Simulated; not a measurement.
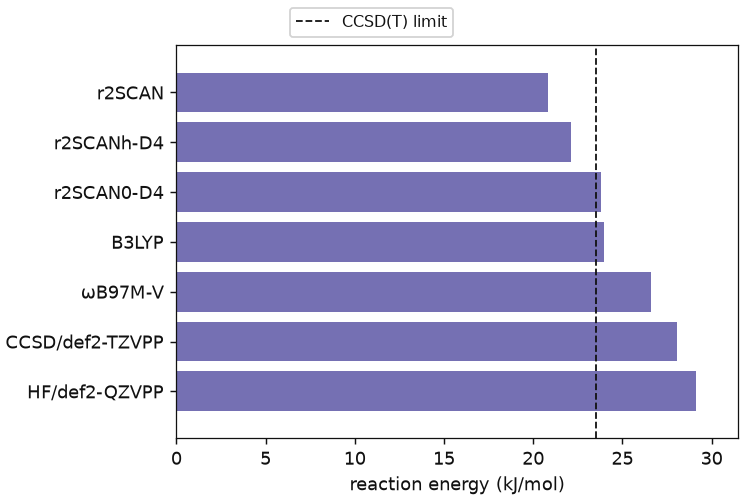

Electronic reaction energy of CH₆FNOSi (N[SiH](F)CO) + PH₃S (PS) → CH₅OPS (OCSP) + SiNH₄F (N[SiH2]F) (SMILES in brackets) at several levels (functionals in def2-TZVPP unless a basis is named), isolated molecules at PBE0-D4 triple-zeta geometries, minima by their frequencies, no zero-point or thermal terms. The line is frozen-core CCSD(T) at the basis limit (MP2 extrapolated from triple and quadruple zeta, plus CCSD(T) less MP2 in a smaller set). No dispersion term is added to r2SCAN and B3LYP. The distance of CCSD/def2-TZVPP to the limit includes basis error.

> Which level comes closest to the line (CCSD(T) limit), and which misses most?

Closest r2SCAN0-D4 (23.8 kJ/mol), against 23.5 kJ/mol; farthest HF/def2-QZVPP (29.1 kJ/mol).

> Give the values.

```tsv
level	kJ/mol	less CCSD(T) limit
r2SCAN	20.8	−2.7
r2SCANh-D4	22.1	−1.4
r2SCAN0-D4	23.8	0.3
B3LYP	24.0	0.5
ωB97M-V	26.6	3.1
CCSD/def2-TZVPP	28.1	4.6
HF/def2-QZVPP	29.1	5.6
CCSD(T) limit	23.5	0.0
```

Note: one conformer of each flexible molecule.
